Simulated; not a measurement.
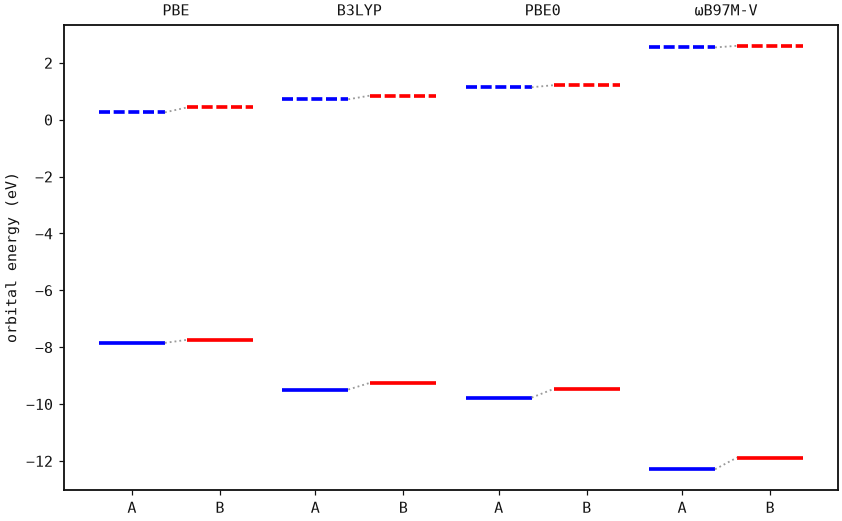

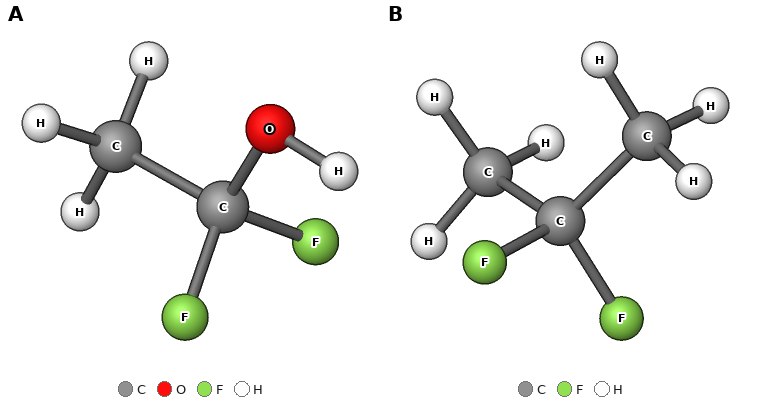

One change: A, C₂H₄F₂O (SMILES CC(O)(F)F), becomes B, C₃H₆F₂ (SMILES CC(C)(F)F). OH on C is replaced by CH₃. HOMO (solid) and LUMO (dashed) computed in def2-TZVPP at PBE0-D4/def2-TZVP geometries, both minima by their frequencies, gas phase. Empty levels above zero depend strongly on the basis.

What does the change do to HOMO and LUMO?

PBE: the HOMO rises by 0.11 eV, the LUMO rises by 0.17 eV, and the separation goes from 8.11 to 8.17 eV. B3LYP: the HOMO rises by 0.24 eV, the LUMO rises by 0.13 eV, and the separation goes from 10.21 to 10.10 eV. PBE0: the HOMO rises by 0.30 eV, the LUMO rises by 0.07 eV, and the separation goes from 10.91 to 10.68 eV. ωB97M-V: the HOMO rises by 0.41 eV, the LUMO rises by 0.06 eV, and the separation goes from 14.83 to 14.48 eV.

Do the functionals agree on the effect?

They agree on the direction for both levels; the HOMO shift lies between 0.11 and 0.41 eV and the LUMO shift between 0.06 and 0.17 eV, while the separations themselves differ by up to 6.7 eV between functionals.
